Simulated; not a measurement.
# HfN$_{2}$H$_{5}$BrClF: molecular dynamics (part 1 of 4)

- system: HfN$_{2}$H$_{5}$BrClF
- method: RKS PBE/def2-SVP

It belongs to a series of runs on one base structure; here: dynamics from the highest image of the converged band. Figures and captions count atoms from 1; the log counts them from 0 in places.

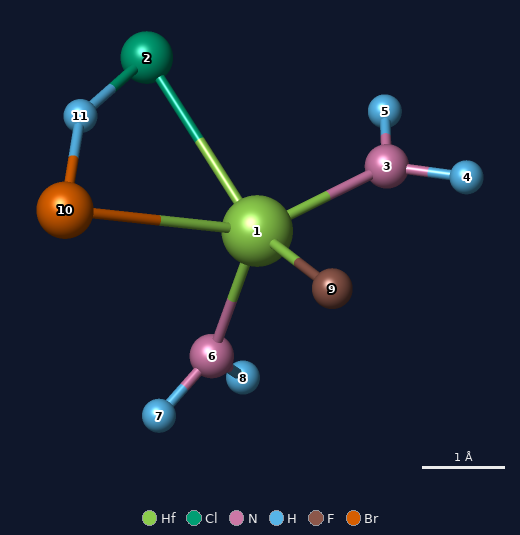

**Figure 1.** The structure as given in the input (ball-and-stick view, seen at a tilt; atoms are numbered from 1 in the order of the input). Sticks mark near contacts.

Input file
```yaml
crystal:
  periodic: [false, false, false]
  atoms:
    - { symbol: Hf, position_ang: [-0.321025, 0.011799, -0.082039] }
    - { symbol: Cl, position_ang: [0.241907, 0.484543, 2.467599] }
    - { symbol: "N", position_ang: [1.680074, 0.012627, -0.402302] }
    - { symbol: H, position_ang: [2.154216, -0.53914, -1.127983] }
    - { symbol: H, position_ang: [2.393856, 0.467395, 0.179377] }
    - { symbol: "N", position_ang: [-0.9324, 1.763624, -0.884101] }
    - { symbol: H, position_ang: [-1.921619, 1.971658, -1.071485] }
    - { symbol: H, position_ang: [-0.355618, 2.509672, -1.285336] }
    - { symbol: F, position_ang: [-0.798251, -1.415505, -1.281884] }
    - { symbol: Br, position_ang: [-2.611943, -0.606351, 1.507444] }
    - { symbol: H, position_ang: [-1.267895, 0.013876, 2.35531] }
basis:
  gaussian: { orbitals: def2-SVP }
hamiltonian:
  xc: pbe
md:
  timestep: 0.5
  n_steps: 200
  ensemble: nve
  temperature: 100.0
  initial_velocities: maxwell_boltzmann
  seed: 9697
```

Hardware: 4 threads of Arm Neoverse V1, 24 GiB of memory available, shared host.

Launched with:
```bash
dft run input.yaml --threads 4 --pin off --max-ram 5120MiB --backend cpu --events-out ev --progress --plain --runs-dir out
```

The program's output
```
Engine: dft, aarch64-unknown-linux-gnu
Functional definition: PBE
  parameter kappa = 0.804
  parameter beta = 0.06672455060314922
  exchange = pbe_x(kappa = kappa, mu = beta*pi^2/3)
  correlation = pbe_c(beta = beta)
1636 factors; their error is unknown
mean field evaluation 1: about -89603.8639 eV, gradient 9.8e1 eV
mean field evaluation 2: about -89450.3479 eV, gradient 2.5e2 eV
mean field evaluation 4: about -89621.6311 eV, gradient 2.4e1 eV
mean field evaluation 8: about -89622.9979 eV, gradient 3.6e-1 eV
mean field evaluation 16: about -89622.8538 eV, gradient 2.6e-3 eV
mean field -89622.85379450 eV, -3293.5791283959 hartree, gradient 1.8e-5 eV, S^2 0.000000; 0 other end points of the search recorded, 0 dependent functions left out
the calculation of the forces begins
reference -89622.85387509 eV, -3293.5791313575 hartree; 46, 46 occupied and 103, 103 virtual orbitals, 1636 factors
md step     0: t =     0.00 fs  T =   100.0 K  F+E_penalty+E_count = -89622.85379450 eV  E_kin = 0.116334 eV  conserved = -89622.73746051 eV  (32 SCF iters)
these checks for a lower state are left out or cut short: starts, cluster_reference, orbital_swaps, neighbouring_geometries, increment
1636 factors; their error is unknown
mean field -89622.85293038 eV, -3293.5790966399 hartree, gradient 1.8e-5 eV, S^2 0.000000; 0 other end points of the search recorded, 0 dependent functions left out
the calculation of the forces begins
reference -89622.85301095 eV, -3293.5790996007 hartree; 46, 46 occupied and 103, 103 virtual orbitals, 1636 factors
md step     1: t =     0.50 fs  T =    99.3 K  F+E_penalty+E_count = -89622.85293038 eV  E_kin = 0.115484 eV  conserved = -89622.73744651 eV  (31 SCF iters)
[... from here on the SCF iterations and repeated set-up lines of each step are left out, up to the last step ...]
md step     2: t =     1.00 fs  T =    97.3 K  F+E_penalty+E_count = -89622.85061085 eV  E_kin = 0.113197 eV  conserved = -89622.73741348 eV  (31 SCF iters)
md step     3: t =     1.50 fs  T =    94.5 K  F+E_penalty+E_count = -89622.84734704 eV  E_kin = 0.109973 eV  conserved = -89622.73737360 eV  (31 SCF iters)
md step     4: t =     2.00 fs  T =    91.5 K  F+E_penalty+E_count = -89622.84375931 eV  E_kin = 0.106419 eV  conserved = -89622.73733990 eV  (31 SCF iters)
md step     5: t =     2.50 fs  T =    88.6 K  F+E_penalty+E_count = -89622.84037461 eV  E_kin = 0.103053 eV  conserved = -89622.73732187 eV  (31 SCF iters)
md step     6: t =     3.00 fs  T =    86.1 K  F+E_penalty+E_count = -89622.83747515 eV  E_kin = 0.100152 eV  conserved = -89622.73732310 eV  (31 SCF iters)
md step     7: t =     3.50 fs  T =    84.0 K  F+E_penalty+E_count = -89622.83504082 eV  E_kin = 0.097700 eV  conserved = -89622.73734043 eV  (31 SCF iters)
md step     8: t =     4.00 fs  T =    82.0 K  F+E_penalty+E_count = -89622.83279999 eV  E_kin = 0.095435 eV  conserved = -89622.73736472 eV  (31 SCF iters)
md step     9: t =     4.50 fs  T =    79.9 K  F+E_penalty+E_count = -89622.83037422 eV  E_kin = 0.092991 eV  conserved = -89622.73738371 eV  (31 SCF iters)
md step    10: t =     5.00 fs  T =    77.4 K  F+E_penalty+E_count = -89622.82747146 eV  E_kin = 0.090085 eV  conserved = -89622.73738629 eV  (32 SCF iters)
md step    11: t =     5.50 fs  T =    74.5 K  F+E_penalty+E_count = -89622.82405762 eV  E_kin = 0.086690 eV  conserved = -89622.73736766 eV  (32 SCF iters)
md step    12: t =     6.00 fs  T =    71.4 K  F+E_penalty+E_count = -89622.82042713 eV  E_kin = 0.083095 eV  conserved = -89622.73733212 eV  (32 SCF iters)
md step    13: t =     6.50 fs  T =    68.6 K  F+E_penalty+E_count = -89622.81712478 eV  E_kin = 0.079830 eV  conserved = -89622.73729501 eV  (32 SCF iters)
md step    14: t =     7.00 fs  T =    66.6 K  F+E_penalty+E_count = -89622.81472391 eV  E_kin = 0.077451 eV  conserved = -89622.73727272 eV  (32 SCF iters)
md step    15: t =     7.50 fs  T =    65.6 K  F+E_penalty+E_count = -89622.81356731 eV  E_kin = 0.076291 eV  conserved = -89622.73727658 eV  (32 SCF iters)
md step    16: t =     8.00 fs  T =    65.6 K  F+E_penalty+E_count = -89622.81359452 eV  E_kin = 0.076289 eV  conserved = -89622.73730593 eV  (32 SCF iters)
md step    17: t =     8.50 fs  T =    66.2 K  F+E_penalty+E_count = -89622.81435371 eV  E_kin = 0.077006 eV  conserved = -89622.73734788 eV  (32 SCF iters)
md step    18: t =     9.00 fs  T =    66.9 K  F+E_penalty+E_count = -89622.81519486 eV  E_kin = 0.077810 eV  conserved = -89622.73738520 eV  (32 SCF iters)
md step    19: t =     9.50 fs  T =    67.2 K  F+E_penalty+E_count = -89622.81553783 eV  E_kin = 0.078134 eV  conserved = -89622.73740379 eV  (32 SCF iters)
md step    20: t =    10.00 fs  T =    66.8 K  F+E_penalty+E_count = -89622.81508869 eV  E_kin = 0.077690 eV  conserved = -89622.73739899 eV  (52 SCF iters)
md step    21: t =    10.50 fs  T =    65.8 K  F+E_penalty+E_count = -89622.81391524 eV  E_kin = 0.076539 eV  conserved = -89622.73737608 eV  (32 SCF iters)
md step    22: t =    11.00 fs  T =    64.5 K  F+E_penalty+E_count = -89622.81237268 eV  E_kin = 0.075027 eV  conserved = -89622.73734585 eV  (32 SCF iters)
md step    23: t =    11.50 fs  T =    63.3 K  F+E_penalty+E_count = -89622.81093375 eV  E_kin = 0.073613 eV  conserved = -89622.73732045 eV  (32 SCF iters)
md step    24: t =    12.00 fs  T =    62.5 K  F+E_penalty+E_count = -89622.80999640 eV  E_kin = 0.072687 eV  conserved = -89622.73730936 eV  (32 SCF iters)
md step    25: t =    12.50 fs  T =    62.3 K  F+E_penalty+E_count = -89622.80973518 eV  E_kin = 0.072419 eV  conserved = -89622.73731630 eV  (32 SCF iters)
md step    26: t =    13.00 fs  T =    62.5 K  F+E_penalty+E_count = -89622.81004122 eV  E_kin = 0.072703 eV  conserved = -89622.73733856 eV  (32 SCF iters)
md step    27: t =    13.50 fs  T =    62.9 K  F+E_penalty+E_count = -89622.81056590 eV  E_kin = 0.073198 eV  conserved = -89622.73736757 eV  (32 SCF iters)
md step    28: t =    14.00 fs  T =    63.2 K  F+E_penalty+E_count = -89622.81085692 eV  E_kin = 0.073466 eV  conserved = -89622.73739123 eV  (32 SCF iters)
md step    29: t =    14.50 fs  T =    62.9 K  F+E_penalty+E_count = -89622.81054749 eV  E_kin = 0.073149 eV  conserved = -89622.73739859 eV  (33 SCF iters)
md step    30: t =    15.00 fs  T =    62.0 K  F+E_penalty+E_count = -89622.80953022 eV  E_kin = 0.072146 eV  conserved = -89622.73738380 eV  (33 SCF iters)
md step    31: t =    15.50 fs  T =    60.8 K  F+E_penalty+E_count = -89622.80804283 eV  E_kin = 0.070692 eV  conserved = -89622.73735056 eV  (33 SCF iters)
md step    32: t =    16.00 fs  T =    59.6 K  F+E_penalty+E_count = -89622.80660758 eV  E_kin = 0.069296 eV  conserved = -89622.73731168 eV  (33 SCF iters)
md step    33: t =    16.50 fs  T =    58.9 K  F+E_penalty+E_count = -89622.80583113 eV  E_kin = 0.068546 eV  conserved = -89622.73728483 eV  (33 SCF iters)
md step    34: t =    17.00 fs  T =    59.2 K  F+E_penalty+E_count = -89622.80613985 eV  E_kin = 0.068858 eV  conserved = -89622.73728140 eV  (33 SCF iters)
md step    35: t =    17.50 fs  T =    60.4 K  F+E_penalty+E_count = -89622.80758790 eV  E_kin = 0.070284 eV  conserved = -89622.73730401 eV  (33 SCF iters)
md step    36: t =    18.00 fs  T =    62.3 K  F+E_penalty+E_count = -89622.80982551 eV  E_kin = 0.072483 eV  conserved = -89622.73734263 eV  (33 SCF iters)
md step    37: t =    18.50 fs  T =    64.4 K  F+E_penalty+E_count = -89622.81225136 eV  E_kin = 0.074870 eV  conserved = -89622.73738113 eV  (33 SCF iters)
md step    38: t =    19.00 fs  T =    66.1 K  F+E_penalty+E_count = -89622.81426127 eV  E_kin = 0.076856 eV  conserved = -89622.73740524 eV  (33 SCF iters)
md step    39: t =    19.50 fs  T =    67.1 K  F+E_penalty+E_count = -89622.81547086 eV  E_kin = 0.078062 eV  conserved = -89622.73740851 eV  (33 SCF iters)
md step    40: t =    20.00 fs  T =    67.4 K  F+E_penalty+E_count = -89622.81581936 eV  E_kin = 0.078426 eV  conserved = -89622.73739367 eV  (32 SCF iters)
md step    41: t =    20.50 fs  T =    67.2 K  F+E_penalty+E_count = -89622.81553138 eV  E_kin = 0.078161 eV  conserved = -89622.73736999 eV  (32 SCF iters)
md step    42: t =    21.00 fs  T =    66.7 K  F+E_penalty+E_count = -89622.81497459 eV  E_kin = 0.077626 eV  conserved = -89622.73734873 eV  (32 SCF iters)
md step    43: t =    21.50 fs  T =    66.3 K  F+E_penalty+E_count = -89622.81448149 eV  E_kin = 0.077142 eV  conserved = -89622.73733942 eV  (32 SCF iters)
md step    44: t =    22.00 fs  T =    66.1 K  F+E_penalty+E_count = -89622.81419944 eV  E_kin = 0.076853 eV  conserved = -89622.73734636 eV  (32 SCF iters)
md step    45: t =    22.50 fs  T =    65.9 K  F+E_penalty+E_count = -89622.81401877 eV  E_kin = 0.076650 eV  conserved = -89622.73736844 eV  (32 SCF iters)
md step    46: t =    23.00 fs  T =    65.5 K  F+E_penalty+E_count = -89622.81359698 eV  E_kin = 0.076199 eV  conserved = -89622.73739779 eV  (33 SCF iters)
md step    47: t =    23.50 fs  T =    64.5 K  F+E_penalty+E_count = -89622.81247985 eV  E_kin = 0.075057 eV  conserved = -89622.73742298 eV  (32 SCF iters)
md step    48: t =    24.00 fs  T =    62.6 K  F+E_penalty+E_count = -89622.81028190 eV  E_kin = 0.072849 eV  conserved = -89622.73743246 eV  (32 SCF iters)
md step    49: t =    24.50 fs  T =    59.7 K  F+E_penalty+E_count = -89622.80686681 eV  E_kin = 0.069448 eV  conserved = -89622.73741919 eV  (32 SCF iters)
md step    50: t =    25.00 fs  T =    55.9 K  F+E_penalty+E_count = -89622.80245263 eV  E_kin = 0.065068 eV  conserved = -89622.73738499 eV  (32 SCF iters)
md step    51: t =    25.50 fs  T =    51.8 K  F+E_penalty+E_count = -89622.79758006 eV  E_kin = 0.060239 eV  conserved = -89622.73734104 eV  (32 SCF iters)
md step    52: t =    26.00 fs  T =    47.8 K  F+E_penalty+E_count = -89622.79293719 eV  E_kin = 0.055634 eV  conserved = -89622.73730369 eV  (32 SCF iters)
md step    53: t =    26.50 fs  T =    44.5 K  F+E_penalty+E_count = -89622.78910757 eV  E_kin = 0.051821 eV  conserved = -89622.73728656 eV  (53 SCF iters)
md step    54: t =    27.00 fs  T =    42.2 K  F+E_penalty+E_count = -89622.78636114 eV  E_kin = 0.049068 eV  conserved = -89622.73729363 eV  (32 SCF iters)
md step    55: t =    27.50 fs  T =    40.6 K  F+E_penalty+E_count = -89622.78459312 eV  E_kin = 0.047276 eV  conserved = -89622.73731744 eV  (32 SCF iters)
md step    56: t =    28.00 fs  T =    39.6 K  F+E_penalty+E_count = -89622.78343636 eV  E_kin = 0.046092 eV  conserved = -89622.73734391 eV  (32 SCF iters)
md step    57: t =    28.50 fs  T =    38.8 K  F+E_penalty+E_count = -89622.78247746 eV  E_kin = 0.045118 eV  conserved = -89622.73735986 eV  (32 SCF iters)
md step    58: t =    29.00 fs  T =    37.9 K  F+E_penalty+E_count = -89622.78146199 eV  E_kin = 0.044103 eV  conserved = -89622.73735894 eV  (32 SCF iters)
md step    59: t =    29.50 fs  T =    37.0 K  F+E_penalty+E_count = -89622.78039691 eV  E_kin = 0.043054 eV  conserved = -89622.73734300 eV  (32 SCF iters)
md step    60: t =    30.00 fs  T =    36.3 K  F+E_penalty+E_count = -89622.77952389 eV  E_kin = 0.042204 eV  conserved = -89622.73732014 eV  (32 SCF iters)
md step    61: t =    30.50 fs  T =    36.0 K  F+E_penalty+E_count = -89622.77919433 eV  E_kin = 0.041893 eV  conserved = -89622.73730092 eV  (32 SCF iters)
md step    62: t =    31.00 fs  T =    36.5 K  F+E_penalty+E_count = -89622.77970629 eV  E_kin = 0.042412 eV  conserved = -89622.73729405 eV  (32 SCF iters)
md step    63: t =    31.50 fs  T =    37.7 K  F+E_penalty+E_count = -89622.78116494 eV  E_kin = 0.043861 eV  conserved = -89622.73730395 eV  (32 SCF iters)
md step    64: t =    32.00 fs  T =    39.6 K  F+E_penalty+E_count = -89622.78341014 eV  E_kin = 0.046080 eV  conserved = -89622.73732989 eV  (32 SCF iters)
md step    65: t =    32.50 fs  T =    41.8 K  F+E_penalty+E_count = -89622.78603201 eV  E_kin = 0.048667 eV  conserved = -89622.73736513 eV  (32 SCF iters)
md step    66: t =    33.00 fs  T =    43.9 K  F+E_penalty+E_count = -89622.78847618 eV  E_kin = 0.051077 eV  conserved = -89622.73739918 eV  (32 SCF iters)
md step    67: t =    33.50 fs  T =    45.4 K  F+E_penalty+E_count = -89622.79020924 eV  E_kin = 0.052788 eV  conserved = -89622.73742087 eV  (32 SCF iters)
md step    68: t =    34.00 fs  T =    46.0 K  F+E_penalty+E_count = -89622.79089253 eV  E_kin = 0.053470 eV  conserved = -89622.73742275 eV  (32 SCF iters)
md step    69: t =    34.50 fs  T =    45.6 K  F+E_penalty+E_count = -89622.79049657 eV  E_kin = 0.053092 eV  conserved = -89622.73740475 eV  (32 SCF iters)
md step    70: t =    35.00 fs  T =    44.6 K  F+E_penalty+E_count = -89622.78929976 eV  E_kin = 0.051924 eV  conserved = -89622.73737539 eV  (32 SCF iters)
md step    71: t =    35.50 fs  T =    43.3 K  F+E_penalty+E_count = -89622.78775759 eV  E_kin = 0.050410 eV  conserved = -89622.73734771 eV  (32 SCF iters)
md step    72: t =    36.00 fs  T =    42.1 K  F+E_penalty+E_count = -89622.78629661 eV  E_kin = 0.048963 eV  conserved = -89622.73733397 eV  (32 SCF iters)
md step    73: t =    36.50 fs  T =    41.1 K  F+E_penalty+E_count = -89622.78512844 eV  E_kin = 0.047790 eV  conserved = -89622.73733876 eV  (32 SCF iters)
md step    74: t =    37.00 fs  T =    40.2 K  F+E_penalty+E_count = -89622.78417975 eV  E_kin = 0.046823 eV  conserved = -89622.73735706 eV  (32 SCF iters)
md step    75: t =    37.50 fs  T =    39.4 K  F+E_penalty+E_count = -89622.78316791 eV  E_kin = 0.045790 eV  conserved = -89622.73737758 eV  (32 SCF iters)
md step    76: t =    38.00 fs  T =    38.2 K  F+E_penalty+E_count = -89622.78177346 eV  E_kin = 0.044385 eV  conserved = -89622.73738890 eV  (32 SCF iters)
md step    77: t =    38.50 fs  T =    36.5 K  F+E_penalty+E_count = -89622.77981719 eV  E_kin = 0.042433 eV  conserved = -89622.73738467 eV  (32 SCF iters)
md step    78: t =    39.00 fs  T =    34.4 K  F+E_penalty+E_count = -89622.77736075 eV  E_kin = 0.039995 eV  conserved = -89622.73736560 eV  (32 SCF iters)
md step    79: t =    39.50 fs  T =    32.1 K  F+E_penalty+E_count = -89622.77469855 eV  E_kin = 0.037360 eV  conserved = -89622.73733819 eV  (32 SCF iters)
md step    80: t =    40.00 fs  T =    30.0 K  F+E_penalty+E_count = -89622.77225716 eV  E_kin = 0.034946 eV  conserved = -89622.73731114 eV  (32 SCF iters)
md step    81: t =    40.50 fs  T =    28.5 K  F+E_penalty+E_count = -89622.77045159 eV  E_kin = 0.033157 eV  conserved = -89622.73729454 eV  (32 SCF iters)
md step    82: t =    41.00 fs  T =    27.7 K  F+E_penalty+E_count = -89622.76954161 eV  E_kin = 0.032248 eV  conserved = -89622.73729360 eV  (32 SCF iters)
md step    83: t =    41.50 fs  T =    27.7 K  F+E_penalty+E_count = -89622.76954368 eV  E_kin = 0.032235 eV  conserved = -89622.73730886 eV  (32 SCF iters)
md step    84: t =    42.00 fs  T =    28.3 K  F+E_penalty+E_count = -89622.77021906 eV  E_kin = 0.032883 eV  conserved = -89622.73733588 eV  (32 SCF iters)
md step    85: t =    42.50 fs  T =    29.0 K  F+E_penalty+E_count = -89622.77114672 eV  E_kin = 0.033781 eV  conserved = -89622.73736562 eV  (32 SCF iters)
md step    86: t =    43.00 fs  T =    29.6 K  F+E_penalty+E_count = -89622.77186493 eV  E_kin = 0.034477 eV  conserved = -89622.73738758 eV  (32 SCF iters)
md step    87: t =    43.50 fs  T =    29.8 K  F+E_penalty+E_count = -89622.77203522 eV  E_kin = 0.034642 eV  conserved = -89622.73739345 eV  (52 SCF iters)
md step    88: t =    44.00 fs  T =    29.4 K  F+E_penalty+E_count = -89622.77156746 eV  E_kin = 0.034186 eV  conserved = -89622.73738182 eV  (32 SCF iters)
md step    89: t =    44.50 fs  T =    28.6 K  F+E_penalty+E_count = -89622.77064418 eV  E_kin = 0.033286 eV  conserved = -89622.73735861 eV  (32 SCF iters)
md step    90: t =    45.00 fs  T =    27.8 K  F+E_penalty+E_count = -89622.76962567 eV  E_kin = 0.032290 eV  conserved = -89622.73733574 eV  (32 SCF iters)
md step    91: t =    45.50 fs  T =    27.1 K  F+E_penalty+E_count = -89622.76886852 eV  E_kin = 0.031544 eV  conserved = -89622.73732429 eV  (31 SCF iters)
md step    92: t =    46.00 fs  T =    26.8 K  F+E_penalty+E_count = -89622.76854990 eV  E_kin = 0.031220 eV  conserved = -89622.73732984 eV  (32 SCF iters)
md step    93: t =    46.50 fs  T =    26.9 K  F+E_penalty+E_count = -89622.76858472 eV  E_kin = 0.031236 eV  conserved = -89622.73734887 eV  (32 SCF iters)
md step    94: t =    47.00 fs  T =    26.9 K  F+E_penalty+E_count = -89622.76867951 eV  E_kin = 0.031308 eV  conserved = -89622.73737120 eV  (32 SCF iters)
md step    95: t =    47.50 fs  T =    26.7 K  F+E_penalty+E_count = -89622.76848786 eV  E_kin = 0.031102 eV  conserved = -89622.73738567 eV  (32 SCF iters)
md step    96: t =    48.00 fs  T =    26.1 K  F+E_penalty+E_count = -89622.76778361 eV  E_kin = 0.030398 eV  conserved = -89622.73738512 eV  (32 SCF iters)
md step    97: t =    48.50 fs  T =    25.1 K  F+E_penalty+E_count = -89622.76657269 eV  E_kin = 0.029204 eV  conserved = -89622.73736905 eV  (32 SCF iters)
md step    98: t =    49.00 fs  T =    23.9 K  F+E_penalty+E_count = -89622.76510359 eV  E_kin = 0.027761 eV  conserved = -89622.73734280 eV  (32 SCF iters)
md step    99: t =    49.50 fs  T =    22.8 K  F+E_penalty+E_count = -89622.76378613 eV  E_kin = 0.026471 eV  conserved = -89622.73731491 eV  (32 SCF iters)
md step   100: t =    50.00 fs  T =    22.1 K  F+E_penalty+E_count = -89622.76305708 eV  E_kin = 0.025763 eV  conserved = -89622.73729413 eV  (31 SCF iters)
md step   101: t =    50.50 fs  T =    22.3 K  F+E_penalty+E_count = -89622.76324156 eV  E_kin = 0.025955 eV  conserved = -89622.73728693 eV  (32 SCF iters)
md step   102: t =    51.00 fs  T =    23.3 K  F+E_penalty+E_count = -89622.76445244 eV  E_kin = 0.027157 eV  conserved = -89622.73729514 eV  (32 SCF iters)
md step   103: t =    51.50 fs  T =    25.1 K  F+E_penalty+E_count = -89622.76655984 eV  E_kin = 0.029244 eV  conserved = -89622.73731601 eV  (32 SCF iters)
md step   104: t =    52.00 fs  T =    27.4 K  F+E_penalty+E_count = -89622.76923911 eV  E_kin = 0.031897 eV  conserved = -89622.73734184 eV  (32 SCF iters)
md step   105: t =    52.50 fs  T =    29.8 K  F+E_penalty+E_count = -89622.77208884 eV  E_kin = 0.034725 eV  conserved = -89622.73736355 eV  (32 SCF iters)
```

The PBE/def2-SVP dynamics run behind this (11 atoms in its input) took 8.4 min on 4 threads of Arm Neoverse V1. The machine was shared with other jobs. The program was a development build.
